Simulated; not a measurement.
## Molecular dynamics, with input and output: AlBH$_{4}$O (part 1 of 2)

AlBH$_{4}$O, computed with RKS PBE0-D4/def2-SVP.

One setting was made poor on purpose. It belongs to a series of runs on one base structure; here: dynamics from the start. Figures and captions count atoms from 1; the log counts them from 0 in places.

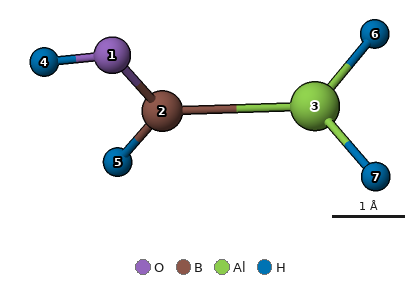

The starting structure (ball-and-stick view, seen at a tilt; atoms are numbered from 1 in the order of the input). Sticks mark near contacts.

## Input file
```yaml
crystal:
  periodic: [false, false, false]
  atoms:
    - { symbol: O, position_ang: [-1.405756, -0.7041, -0.706976] }
    - { symbol: B, position_ang: [-0.375298, 0.173084, -0.637828] }
    - { symbol: Al, position_ang: [0.995073, 0.032926, 1.00766] }
    - { symbol: H, position_ang: [-1.969626, -0.5681, -1.477822] }
    - { symbol: H, position_ang: [-0.275343, 1.01014, -1.526394] }
    - { symbol: H, position_ang: [0.767842, 0.843315, 2.369017] }
    - { symbol: H, position_ang: [2.324308, -0.855264, 0.926644] }
basis:
  gaussian: { orbitals: def2-SVP }
hamiltonian:
  xc: pbe0
  dispersion: d4
md:
  timestep: 2.0
  n_steps: 40
  ensemble: nvt_langevin
  temperature: 1000.0
  initial_velocities: maxwell_boltzmann
  seed: 499354
  friction: 0.02
scf:
  lower_state_search: "off"
```

Run on 1 thread of Arm Neoverse V1, 24 GiB of memory available, shared host.

Launch command:
```bash
dft run input.yaml --threads 1 --pin off --max-ram 2048MiB --backend cpu --events-out ev --progress --plain --runs-dir out
```

## The program's output
```
Engine: dft, aarch64-unknown-linux-gnu
Functional definition: PBE0
  parameter a = 0.25
  parameter kappa = 0.804
  parameter beta = 0.06672455060314922
  exchange = (1 - a)*pbe_x(kappa = kappa, mu = beta*pi^2/3) + a*exact_x
  correlation = pbe_c(beta = beta)
these checks for a lower state are left out or cut short: stability, starts, cluster_reference, orbital_swaps, neighbouring_geometries, increment
696 factors; integrals over basis functions are off by at most 3.0e-4 eV
mean field evaluation 1: about -9371.5644 eV, gradient 4.0e1 eV
mean field evaluation 2: about -9367.6272 eV, gradient 6.2e1 eV
mean field evaluation 4: about -9374.6756 eV, gradient 1.4e0 eV
mean field evaluation 8: about -9374.6806 eV, gradient 5.6e-3 eV
mean field -9374.68055810 eV, -344.5131561235 hartree, gradient 2.2e-6 eV, S^2 0.000000; 0 other end points of the search recorded, 0 dependent functions left out
the calculation of the forces begins
reference -9374.68058741 eV, -344.5131572006 hartree; 15, 15 occupied and 51, 51 virtual orbitals, 696 factors
md step     0: t =     0.00 fs  T =   857.1 K  F+E_penalty+E_count = -9374.75388850 eV  E_kin = 0.775560 eV  (12 SCF iters)
these checks for a lower state are left out or cut short: stability, starts, cluster_reference, orbital_swaps, neighbouring_geometries, increment
696 factors; integrals over basis functions are off by at most 3.0e-4 eV
mean field evaluation 16: about -9374.5883 eV, gradient 7.8e-2 eV
mean field -9374.58808583 eV, -344.5097578303 hartree, gradient 1.7e-6 eV, S^2 0.000000; 0 other end points of the search recorded, 0 dependent functions left out
[... from here on the field's lines of each further geometry are left out, up to the last ...]
md step     1: t =     2.00 fs  T =   604.9 K  F+E_penalty+E_count = -9374.66109069 eV  E_kin = 0.547301 eV  (18 SCF iters, 7 dispersion substeps)
md step     2: t =     4.00 fs  T =   525.5 K  F+E_penalty+E_count = -9374.49656935 eV  E_kin = 0.475516 eV  (18 SCF iters, 7 dispersion substeps)
md step     3: t =     6.00 fs  T =   393.4 K  F+E_penalty+E_count = -9374.35689375 eV  E_kin = 0.355989 eV  (17 SCF iters, 7 dispersion substeps)
md step     4: t =     8.00 fs  T =   328.3 K  F+E_penalty+E_count = -9374.28947816 eV  E_kin = 0.297013 eV  (18 SCF iters, 7 dispersion substeps)
md step     5: t =    10.00 fs  T =   512.3 K  F+E_penalty+E_count = -9374.32148964 eV  E_kin = 0.463575 eV  (18 SCF iters, 7 dispersion substeps)
md step     6: t =    12.00 fs  T =   648.2 K  F+E_penalty+E_count = -9374.38362799 eV  E_kin = 0.586489 eV  (17 SCF iters, 7 dispersion substeps)
md step     7: t =    14.00 fs  T =   541.6 K  F+E_penalty+E_count = -9374.38854116 eV  E_kin = 0.490007 eV  (18 SCF iters, 7 dispersion substeps)
md step     8: t =    16.00 fs  T =   433.1 K  F+E_penalty+E_count = -9374.31220462 eV  E_kin = 0.391860 eV  (18 SCF iters, 7 dispersion substeps)
md step     9: t =    18.00 fs  T =   381.0 K  F+E_penalty+E_count = -9374.26527100 eV  E_kin = 0.344738 eV  (18 SCF iters, 7 dispersion substeps)
md step    10: t =    20.00 fs  T =   380.9 K  F+E_penalty+E_count = -9374.14991727 eV  E_kin = 0.344609 eV  (18 SCF iters, 7 dispersion substeps)
md step    11: t =    22.00 fs  T =   462.0 K  F+E_penalty+E_count = -9374.18860550 eV  E_kin = 0.418069 eV  (18 SCF iters, 7 dispersion substeps)
md step    12: t =    24.00 fs  T =   746.7 K  F+E_penalty+E_count = -9374.43666452 eV  E_kin = 0.675598 eV  (17 SCF iters, 7 dispersion substeps)
md step    13: t =    26.00 fs  T =   789.8 K  F+E_penalty+E_count = -9374.49962046 eV  E_kin = 0.714594 eV  (18 SCF iters, 7 dispersion substeps)
md step    14: t =    28.00 fs  T =   543.6 K  F+E_penalty+E_count = -9374.22948640 eV  E_kin = 0.491820 eV  (18 SCF iters, 7 dispersion substeps)
md step    15: t =    30.00 fs  T =   419.4 K  F+E_penalty+E_count = -9374.11731352 eV  E_kin = 0.379458 eV  (18 SCF iters, 7 dispersion substeps)
md step    16: t =    32.00 fs  T =   532.7 K  F+E_penalty+E_count = -9374.25702512 eV  E_kin = 0.481991 eV  (17 SCF iters, 7 dispersion substeps)
md step    17: t =    34.00 fs  T =   677.1 K  F+E_penalty+E_count = -9374.29887730 eV  E_kin = 0.612691 eV  (18 SCF iters, 7 dispersion substeps)
md step    18: t =    36.00 fs  T =   629.6 K  F+E_penalty+E_count = -9374.25158300 eV  E_kin = 0.569703 eV  (18 SCF iters, 7 dispersion substeps)
md step    19: t =    38.00 fs  T =   660.8 K  F+E_penalty+E_count = -9374.26069750 eV  E_kin = 0.597887 eV  (17 SCF iters, 7 dispersion substeps)
md step    20: t =    40.00 fs  T =   575.0 K  F+E_penalty+E_count = -9374.26032308 eV  E_kin = 0.520315 eV  (18 SCF iters, 7 dispersion substeps)
md step    21: t =    42.00 fs  T =   464.4 K  F+E_penalty+E_count = -9374.17558303 eV  E_kin = 0.420229 eV  (18 SCF iters, 7 dispersion substeps)
md step    22: t =    44.00 fs  T =   398.6 K  F+E_penalty+E_count = -9374.15872082 eV  E_kin = 0.360679 eV  (18 SCF iters, 7 dispersion substeps)
md step    23: t =    46.00 fs  T =   298.9 K  F+E_penalty+E_count = -9374.04907553 eV  E_kin = 0.270474 eV  (19 SCF iters, 7 dispersion substeps)
md step    24: t =    48.00 fs  T =   414.6 K  F+E_penalty+E_count = -9374.12344788 eV  E_kin = 0.375126 eV  (18 SCF iters, 7 dispersion substeps)
md step    25: t =    50.00 fs  T =   866.4 K  F+E_penalty+E_count = -9374.34648364 eV  E_kin = 0.783959 eV  (19 SCF iters, 7 dispersion substeps)
md step    26: t =    52.00 fs  T =   881.3 K  F+E_penalty+E_count = -9374.19496517 eV  E_kin = 0.797457 eV  (19 SCF iters, 7 dispersion substeps)
md step    27: t =    54.00 fs  T =   512.7 K  F+E_penalty+E_count = -9373.79566447 eV  E_kin = 0.463882 eV  (18 SCF iters, 7 dispersion substeps)
md step    28: t =    56.00 fs  T =   888.5 K  F+E_penalty+E_count = -9374.24903395 eV  E_kin = 0.803925 eV  (18 SCF iters, 7 dispersion substeps)
md step    29: t =    58.00 fs  T =   885.1 K  F+E_penalty+E_count = -9374.29961116 eV  E_kin = 0.800856 eV  (19 SCF iters, 7 dispersion substeps)
md step    30: t =    60.00 fs  T =   865.8 K  F+E_penalty+E_count = -9374.25064729 eV  E_kin = 0.783387 eV  (18 SCF iters, 7 dispersion substeps)
md step    31: t =    62.00 fs  T =   822.0 K  F+E_penalty+E_count = -9374.21792434 eV  E_kin = 0.743759 eV  (17 SCF iters, 7 dispersion substeps)
md step    32: t =    64.00 fs  T =  1086.8 K  F+E_penalty+E_count = -9374.41627933 eV  E_kin = 0.983324 eV  (18 SCF iters, 7 dispersion substeps)
md step    33: t =    66.00 fs  T =  1055.0 K  F+E_penalty+E_count = -9374.17199199 eV  E_kin = 0.954565 eV  (19 SCF iters, 7 dispersion substeps)
md step    34: t =    68.00 fs  T =   862.7 K  F+E_penalty+E_count = -9374.21213574 eV  E_kin = 0.780549 eV  (18 SCF iters, 7 dispersion substeps)
md step    35: t =    70.00 fs  T =   804.2 K  F+E_penalty+E_count = -9374.18554851 eV  E_kin = 0.727675 eV  (18 SCF iters, 7 dispersion substeps)
md step    36: t =    72.00 fs  T =   695.8 K  F+E_penalty+E_count = -9374.13372477 eV  E_kin = 0.629615 eV  (18 SCF iters, 7 dispersion substeps)
md step    37: t =    74.00 fs  T =   840.6 K  F+E_penalty+E_count = -9374.26190668 eV  E_kin = 0.760568 eV  (17 SCF iters, 7 dispersion substeps)
md step    38: t =    76.00 fs  T =  1086.0 K  F+E_penalty+E_count = -9374.49591890 eV  E_kin = 0.982597 eV  (18 SCF iters, 7 dispersion substeps)
the calculation of the forces begins
reference -9374.45208322 eV, -344.5047598265 hartree; 15, 15 occupied and 51, 51 virtual orbitals, 696 factors
md step    39: t =    78.00 fs  T =   953.5 K  F+E_penalty+E_count = -9374.52469734 eV  E_kin = 0.862728 eV  (18 SCF iters, 7 dispersion substeps)
these checks for a lower state are left out or cut short: stability, starts, cluster_reference, orbital_swaps, neighbouring_geometries, increment
696 factors; integrals over basis functions are off by at most 3.5e-4 eV
mean field evaluation 288: about -9374.2253 eV, gradient 4.5e0 eV
mean field -9374.28444755 eV, -344.4985993293 hartree, gradient 1.8e-6 eV, S^2 0.000000; 0 other end points of the search recorded, 0 dependent functions left out
the calculation of the forces begins
reference -9374.28447688 eV, -344.4986004070 hartree; 15, 15 occupied and 51, 51 virtual orbitals, 696 factors
md step    40: t =    80.00 fs  T =   952.0 K  F+E_penalty+E_count = -9374.35673066 eV  E_kin = 0.861361 eV  (18 SCF iters, 7 dispersion substeps)
```

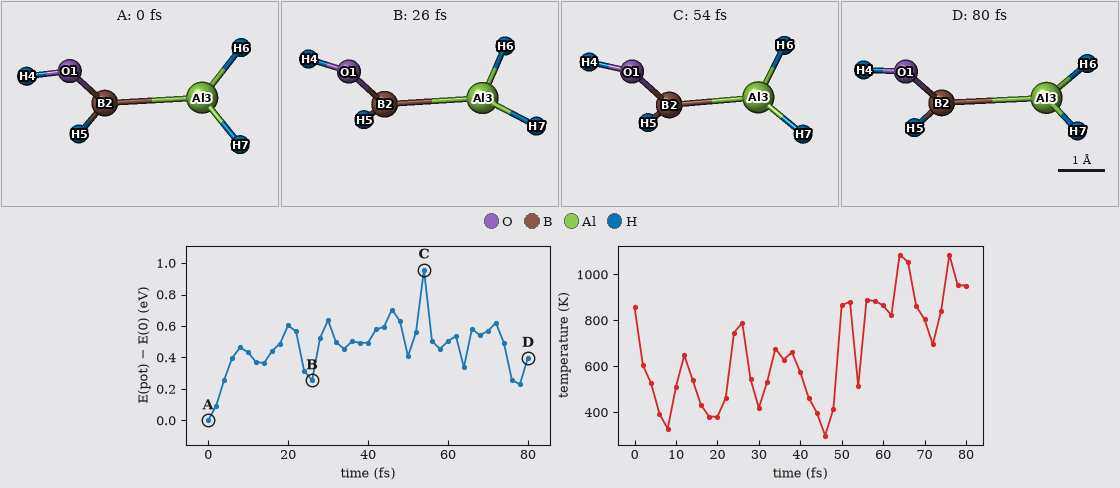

Frames of the molecular dynamics (ball-and-stick, seen at a tilt) above the curves, on which the letters mark them. The trajectory kept here has 41 frames over 80 fs. The temperature starts at 857 K, ranges from 299 to 1087 K and averages 772 K over the second half. The potential energy ends 0.397 eV above its first value. After an unweighted best fit of the last frame on the first, the root-mean-square displacement is 0.22 Å.

```
Total energy: -9374.35675998 eV, -344.5012567621 hartree
Atom 0 at    -1.487058    -0.648731    -1.035581 Å, force     2.475848     1.244684     1.602421 eV/Å
Atom 1 at    -0.416724     0.288825    -0.971796 Å, force    -1.569829    -2.642341     1.830404 eV/Å
Atom 2 at     0.915851     0.255349     0.915118 Å, force    -0.322703    -1.545700    -1.463921 eV/Å
Atom 3 at    -2.084603    -0.551394    -1.758890 Å, force    -0.453758     0.275466    -1.059191 eV/Å
Atom 4 at    -0.326357     0.991956    -1.878883 Å, force     0.292454     1.226448    -1.321669 eV/Å
Atom 5 at     0.932568     1.411854     1.939542 Å, force     0.065200     0.516163     0.489994 eV/Å
Atom 6 at     1.841782    -1.139578     1.180663 Å, force    -0.487211     0.925280    -0.078038 eV/Å
Dipole moment:    -0.231263     0.147403    -0.311016 e Å
Checks for a lower state left out: stability, starts, cluster_reference, orbital_swaps, neighbouring_geometries, increment
```

## Trajectory as extended XYZ (Å, eV, eV/Å), 41 frames, from step=0 to step=40
```
7
Properties=species:S:1:pos:R:3:forces:R:3 step=0 time_fs=0.0 energy=-9374.75389 temperature=857.1
O    -1.4058   -0.7041   -0.7070    0.0056   0.0011   0.0053
B    -0.3753    0.1731   -0.6378   -0.0024  -0.0007  -0.0033
Al    0.9951    0.0329    1.0077    0.0021  -0.0019   0.0005
H    -1.9696   -0.5681   -1.4778   -0.0040  -0.0001  -0.0045
H    -0.2753    1.0101   -1.5264    0.0004   0.0001   0.0017
H     0.7678    0.8433    2.3690   -0.0001   0.0005   0.0001
H     2.3243   -0.8553    0.9266   -0.0017   0.0010   0.0002
7
Properties=species:S:1:pos:R:3:forces:R:3 step=1 time_fs=2.0 energy=-9374.66109 temperature=604.9
O    -1.4071   -0.7119   -0.7172    0.4174   0.0916   0.3451
B    -0.3611    0.1821   -0.6564   -1.1432  -0.9405   0.2127
Al    0.9999    0.0316    1.0171   -0.5962   0.5862   0.0007
H    -2.0333   -0.5517   -1.4382    0.3068   0.0447   0.1219
H    -0.4285    0.9767   -1.5395    0.4823   0.7860  -0.4394
H     0.7465    0.9087    2.3635    0.0391  -0.2035  -0.2635
H     2.2725   -0.8602    0.9729    0.4938  -0.3647   0.0226
7
Properties=species:S:1:pos:R:3:forces:R:3 step=2 time_fs=4.0 energy=-9374.49657 temperature=525.5
O    -1.4073   -0.7169   -0.7325    0.8879  -0.0435   0.9248
B    -0.3501    0.1866   -0.6719   -1.9013  -1.0067  -0.2013
Al    1.0041    0.0304    1.0262   -0.9852   1.0394  -0.0357
H    -2.0800   -0.5256   -1.3944    0.2672   0.1212  -0.1152
H    -0.5540    0.9627   -1.5679    0.8729   0.8791  -0.1669
H     0.7231    0.9714    2.3533    0.0883  -0.3962  -0.4660
H     2.2461   -0.8636    1.0140    0.7702  -0.5932   0.0603
7
Properties=species:S:1:pos:R:3:forces:R:3 step=3 time_fs=6.0 energy=-9374.35689 temperature=393.4
O    -1.4077   -0.7220   -0.7513    1.3516   0.0061   1.2224
B    -0.3380    0.1899   -0.6817   -2.7115  -0.6095  -1.0003
Al    1.0072    0.0303    1.0346   -0.8114   0.9920  -0.1406
H    -2.1124   -0.4882   -1.3599    0.2317   0.1491  -0.2460
H    -0.6471    0.9916   -1.5950    1.2900   0.3882   0.5841
H     0.7045    1.0246    2.3276    0.1254  -0.4914  -0.5131
H     2.2444   -0.8973    1.0549    0.5241  -0.4345   0.0934
7
Properties=species:S:1:pos:R:3:forces:R:3 step=4 time_fs=8.0 energy=-9374.28948 temperature=328.3
O    -1.4092   -0.7290   -0.7675    1.5646   0.2981   1.1543
B    -0.3345    0.1916   -0.6892   -3.1012  -0.2651  -1.3807
Al    1.0060    0.0324    1.0402   -0.1558   0.3273  -0.4161
H    -2.1338   -0.4404   -1.3293    0.2647   0.0645  -0.2431
H    -0.6901    1.0495   -1.6032    1.4644  -0.1604   1.0963
H     0.6850    1.0404    2.2869    0.1212  -0.3706  -0.3034
H     2.2688   -0.9610    1.0829   -0.1579   0.1063   0.0927
7
Properties=species:S:1:pos:R:3:forces:R:3 step=5 time_fs=10.0 energy=-9374.32149 temperature=512.3
O    -1.4069   -0.7358   -0.7801    1.1386   0.6700   0.6654
B    -0.3498    0.1898   -0.7029   -2.4716   0.0528  -0.9503
Al    1.0011    0.0359    1.0446    0.4563  -0.5886  -0.9523
H    -2.1360   -0.3825   -1.3095    0.3707  -0.2269  -0.0945
H    -0.6750    1.1201   -1.5694    1.2327  -0.5451   1.1098
H     0.6723    1.0244    2.2414    0.0414  -0.0092   0.1607
H     2.3005   -1.0333    1.1116   -0.7680   0.6470   0.0612
7
Properties=species:S:1:pos:R:3:forces:R:3 step=6 time_fs=12.0 energy=-9374.38363 temperature=648.2
O    -1.4005   -0.7405   -0.7876    0.6403   0.8377   0.1701
B    -0.3756    0.1865   -0.7226   -0.9268   0.1941   0.2426
Al    0.9976    0.0391    1.0519    0.6560  -1.2379  -1.4236
H    -2.1032   -0.3269   -1.3078    0.0139  -0.4743  -0.1567
H    -0.6053    1.1781   -1.4904    0.6601  -0.5724   0.6032
H     0.6552    1.0076    2.2163   -0.0286   0.3156   0.5462
H     2.3062   -1.0920    1.1580   -1.0149   0.9373   0.0182
7
Properties=species:S:1:pos:R:3:forces:R:3 step=7 time_fs=14.0 energy=-9374.38854 temperature=541.6
O    -1.3912   -0.7421   -0.7914   -0.5913   1.1454  -0.7122
B    -0.4000    0.1851   -0.7404    0.8259  -0.2191   1.7887
Al    0.9975    0.0396    1.0603    0.3347  -1.1550  -1.2870
H    -2.0835   -0.2816   -1.3167    0.2283  -1.0280   0.2069
H    -0.5148    1.1994   -1.3872    0.0170   0.1558  -0.3510
H     0.6168    1.0158    2.2319    0.0595   0.1831   0.3565
H     2.2647   -1.1140    1.2165   -0.8741   0.9177  -0.0019
7
Properties=species:S:1:pos:R:3:forces:R:3 step=8 time_fs=16.0 energy=-9374.31221 temperature=433.1
O    -1.3827   -0.7423   -0.7943   -1.6376   1.0158  -1.2012
B    -0.4193    0.1804   -0.7487    2.1604  -0.4345   2.7842
Al    0.9999    0.0375    1.0649   -0.3597  -0.5777  -0.8872
H    -2.0893   -0.2732   -1.3120    0.3912  -1.2798   0.3694
H    -0.4353    1.2150   -1.2963   -0.3975   0.8504  -1.0262
H     0.5831    1.0445    2.2602    0.2154  -0.1281  -0.0746
H     2.1811   -1.1015    1.2738   -0.3721   0.5538   0.0356
7
Properties=species:S:1:pos:R:3:forces:R:3 step=9 time_fs=18.0 energy=-9374.26527 temperature=381.0
O    -1.3781   -0.7393   -0.7957   -1.2072  -0.2122  -0.5082
B    -0.4302    0.1712   -0.7442    3.0509   1.0689   2.5490
Al    1.0010    0.0336    1.0649   -1.3017   0.3535  -0.5703
H    -2.0905   -0.3121   -1.2790   -0.6977  -0.5096  -0.4669
H    -0.3857    1.2739   -1.2476   -0.6327  -0.1089  -0.6880
H     0.5562    1.0700    2.2925    0.3375  -0.3981  -0.4828
H     2.0922   -1.0575    1.3217    0.4509  -0.1936   0.1671
7
Properties=species:S:1:pos:R:3:forces:R:3 step=10 time_fs=20.0 energy=-9374.14992 temperature=380.9
O    -1.3751   -0.7345   -0.7929   -1.1108  -0.8083  -0.1764
B    -0.4264    0.1634   -0.7276    3.0687   2.4522   1.8070
Al    0.9967    0.0298    1.0624   -2.2651   1.3700  -0.3980
H    -2.1280   -0.3725   -1.2522   -0.7652  -0.1311  -0.6647
H    -0.3605    1.3349   -1.2446   -0.7049  -1.2424  -0.1550
H     0.5180    1.0800    2.3227    0.4128  -0.5722  -0.7856
H     2.0367   -0.9917    1.3649    1.3644  -1.0682   0.3727
7
Properties=species:S:1:pos:R:3:forces:R:3 step=11 time_fs=22.0 energy=-9374.18861 temperature=462.0
O    -1.3758   -0.7322   -0.7838   -2.1084  -0.1933  -0.7751
B    -0.4098    0.1619   -0.7034    2.0649   2.4660   1.0331
Al    0.9876    0.0284    1.0602   -2.3624   1.4644  -0.2769
H    -2.1935   -0.4294   -1.2556    1.0647  -0.4326   0.2560
H    -0.3548    1.3519   -1.2585   -0.5818  -1.5940   0.1575
H     0.4772    1.0658    2.3152    0.3969  -0.5235  -0.7855
H     2.0392   -0.9467    1.4184    1.5261  -1.1871   0.3908
7
Properties=species:S:1:pos:R:3:forces:R:3 step=12 time_fs=24.0 energy=-9374.43666 temperature=746.7
O    -1.3840   -0.7296   -0.7755   -1.1845   0.1684  -0.5305
B    -0.3837    0.1662   -0.6769    0.4632   1.4398   0.4292
Al    0.9742    0.0279    1.0575   -1.1609   0.3751  -0.0617
H    -2.2149   -0.4858   -1.2634    1.3765  -0.1312   0.3784
H    -0.3747    1.3239   -1.2521   -0.3222  -1.2895   0.1722
H     0.4380    1.0333    2.2544    0.2608  -0.2290  -0.4073
H     2.1110   -0.9406    1.4814    0.5672  -0.3335   0.0197
```

The PBE0-D4/def2-SVP dynamics run behind this (7 atoms in its input) took 49 s of wall time on one thread of Arm Neoverse V1. The machine was shared, and the program was a development build.
